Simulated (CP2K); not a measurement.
# AM1 run of BCl2 (SMILES Cl[B]Cl)

What is the vertical ionisation energy of BCl2 at AM1? 

The results are computed with CP2K 2026.2.

5 further runs of the same task are left out: 3 that didn't finish, 2 set aside as unsound or not needed.

## 1. The molecule

BCl2: 3 atoms, total charge 0, spin state doublet. As SMILES, `Cl[B]Cl`. The shape is that of a PBE0-D4/def2-TZVP optimisation.

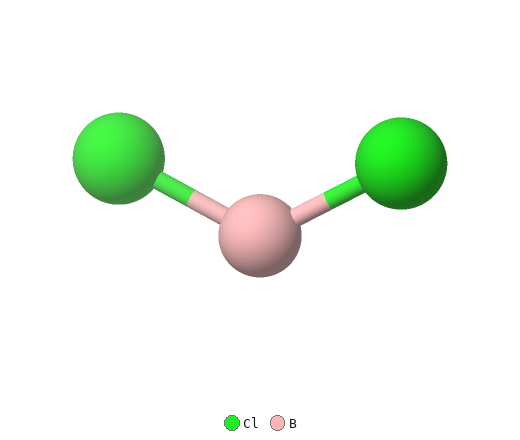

The structure, seen from a chosen angle (chlorine green, boron pink).

## 2. A single-point energy at AM1

The input, qs.inp:

```
&GLOBAL
  PROJECT_NAME qs
  RUN_TYPE ENERGY
  PRINT_LEVEL MEDIUM
&END GLOBAL
&FORCE_EVAL
  METHOD QUICKSTEP
  &DFT
    MULTIPLICITY 2
    UKS T
    # Quickstep
    &QS
      METHOD AM1
      EPS_DEFAULT 1.0E-10
      &SE
        &COULOMB
          CUTOFF [angstrom] 50
          RC_RANGE [angstrom] 0
        &END COULOMB
        &EXCHANGE
          CUTOFF [angstrom] 50
          RC_RANGE [angstrom] 0
        &END EXCHANGE
      &END SE
    &END QS
    &POISSON
      PERIODIC NONE
      POISSON_SOLVER ANALYTIC
    &END POISSON
    # self-consistent field
    &SCF
      SCF_GUESS ATOMIC
      EPS_SCF 1.0E-07
      MAX_SCF 80
      ADDED_MOS 2
      &DIAGONALIZATION
        ALGORITHM STANDARD
      &END DIAGONALIZATION
      &MIXING
        METHOD DIRECT_P_MIXING
        ALPHA 0.4
      &END MIXING
    &END SCF
    # extra output
    &PRINT
      &MOMENTS
        PERIODIC F
        REFERENCE COM
        MAX_MOMENT 1
      &END MOMENTS
      &MO ON
        ENERGIES T
        OCCUPATION_NUMBERS T
        NDIGITS 6
        &EACH
          QS_SCF 0
        &END EACH
        ADD_LAST NUMERIC
      &END MO
      &HIRSHFELD OFF
      &END HIRSHFELD
    &END PRINT
  &END DFT
  &SUBSYS
    &CELL
      ABC 10.8 13 10.5
      PERIODIC NONE
    &END CELL
    &COORD
      Cl     0.371500    -1.525600     0.030000
      B     -0.463900    -0.050300    -0.256900
      Cl     0.081500     1.511100     0.213700
    &END COORD
    &TOPOLOGY
      &CENTER_COORDINATES
      &END CENTER_COORDINATES
    &END TOPOLOGY
  &END SUBSYS
&END FORCE_EVAL
```

Started as:

```console
$ OMP_NUM_THREADS=1 cp2k.psmp -i qs.inp > qs.out 2>&1
```

The program printed:

```text
CP2K| version string:                                       CP2K version 2026.2
[...]
 GLOBAL| Method name                                                        CP2K
[...]
 GLOBAL| Run type                                                         ENERGY
[...]
                             - Atoms:                                          3
[...]
                             - Spherical basis functions:                     12
[...]
 Number of electrons:                                                          9
[...]
     1 P_Mix/Diag. 0.40E+00    0.0     0.61690103       -27.9154282918 -2.79E+01
[...]
    23 DIIS/Diag.  0.76E-07    0.0     0.00000009       -30.0461903600 -1.07E-13
  *** SCF run converged in    23 steps ***
  Core-core repulsion energy [eV]:                            521.34185050236852
  Core Hamiltonian energy [eV]:                             -1334.77868315377100
  Two-electron integral energy [eV]:                           -8.32317332132091
  Electronic energy [eV]:                                   -1338.94026981443130
  Total energy [eV]:                                         -817.59841931206290
  Atomic reference energy [eV]:                               816.51288604365379
  Heat of formation [kcal/mol]:                               -25.03299384262664
[...]
 SE_DIPOLE| Moment [Debye]          0.59971820       0.03766756       0.32903294
 SE_DIPOLE| Derivative [a.u.]       0.00000000       0.00000000       0.00000000
 ENERGY| Total FORCE_EVAL ( QS ) energy [hartree]            -30.046190359961102
[...]
```

Run time: 0.28 s. Hardware: 1 thread of Arm Neoverse V1, shared host.

## 3. The singlet cation

The input, gas.inp:

```
&GLOBAL
    PROJECT gas
    RUN_TYPE ENERGY
    PRINT_LEVEL MEDIUM
&END GLOBAL
&FORCE_EVAL
    METHOD QUICKSTEP
    &DFT
        CHARGE 1
        MULTIPLICITY 1
        &QS
            METHOD AM1
            EPS_DEFAULT 1.0E-10
            &SE
                &COULOMB
                    CUTOFF [angstrom] 50
                    RC_RANGE [angstrom] 0
                &END COULOMB
                &EXCHANGE
                    CUTOFF [angstrom] 50
                    RC_RANGE [angstrom] 0
                &END EXCHANGE
            &END SE
        &END QS
        &POISSON
            PERIODIC NONE
            POISSON_SOLVER ANALYTIC
        &END POISSON
        &SCF
            SCF_GUESS ATOMIC
            EPS_SCF 1.0E-07
            MAX_SCF 80
            ADDED_MOS 2
            &DIAGONALIZATION
                ALGORITHM STANDARD
            &END DIAGONALIZATION
            &MIXING
                METHOD DIRECT_P_MIXING
                ALPHA 0.4
            &END MIXING
        &END SCF
        &PRINT
            &MOMENTS
                PERIODIC F
                REFERENCE COM
                MAX_MOMENT 1
            &END MOMENTS
            &MO ON
                ENERGIES T
                OCCUPATION_NUMBERS T
                NDIGITS 6
                &EACH
                    QS_SCF 0
                &END EACH
                ADD_LAST NUMERIC
            &END MO
            &HIRSHFELD OFF
            &END HIRSHFELD
        &END PRINT
    &END DFT
    &SUBSYS
        &CELL
            ABC [angstrom] 10.8 13 10.5
            PERIODIC NONE
        &END CELL
        &COORD
            Cl     0.371500    -1.525600     0.030000
            B     -0.463900    -0.050300    -0.256900
            Cl     0.081500     1.511100     0.213700
        &END COORD
        &TOPOLOGY
            &CENTER_COORDINATES
            &END CENTER_COORDINATES
        &END TOPOLOGY
    &END SUBSYS
&END FORCE_EVAL
```

Started as:

```console
$ OMP_NUM_THREADS=1 cp2k.psmp -i gas.inp > gas.out 2>&1
```

The program printed:

```text
CP2K| version string:                                       CP2K version 2026.2
[...]
 GLOBAL| Method name                                                        CP2K
[...]
 GLOBAL| Run type                                                         ENERGY
[...]
                             - Atoms:                                          3
[...]
                             - Spherical basis functions:                     12
[...]
 Number of electrons:                                                         16
[...]
     1 P_Mix/Diag. 0.40E+00    0.0     0.58406377       -27.2804999578 -2.73E+01
[...]
    18 DIIS/Diag.  0.85E-07    0.0     0.00000010       -29.6887415929 -7.11E-14
  *** SCF run converged in    18 steps ***
  Core-core repulsion energy [eV]:                            521.34185050236852
  Core Hamiltonian energy [eV]:                             -1273.02563795938318
  Two-electron integral energy [eV]:                         -112.37591249026087
  Electronic energy [eV]:                                   -1329.21359420451358
  Total energy [eV]:                                         -807.87174370214507
  Atomic reference energy [eV]:                               816.51288604365379
  Heat of formation [kcal/mol]:                               199.26949207669264
[...]
 SE_DIPOLE| Moment [Debye]          1.98713743       0.12409177       1.09015429
 SE_DIPOLE| Derivative [a.u.]       0.00000000       0.00000000       0.00000000
 ENERGY| Total FORCE_EVAL ( QS ) energy [hartree]            -29.688741592886572
[...]
```

Run time: 0.28 s. Hardware: 1 thread of Arm Neoverse V1, shared host.

## 4. Outcome

Level: AM1.

| quantity | value |
| --- | --- |
| doublet BCl2: total energy | -30.04619 Eh |
| doublet BCl2: dipole moment | 0.69 D |
| doublet BCl2: HOMO energy (highest over α and β) | -9.95 eV |
| doublet BCl2: LUMO energy (lowest over α and β) | -1.55 eV |
| doublet BCl2: heat of formation | -25.0 kcal/mol |
| singlet cation: total energy | -29.68874 Eh |
| singlet cation: HOMO energy | -18.83 eV |
| singlet cation: LUMO energy | -9.49 eV |
| singlet cation: HOMO–LUMO gap | 9.34 eV |
| singlet cation: heat of formation | 199.3 kcal/mol |
| vertical ionisation energy (to the singlet cation) | 9.727 eV |

What this shows: The vertical ionisation energy comes to 9.73 eV (938 kJ/mol). Only the singlet of the ionised species was computed; a triplet could lie lower.
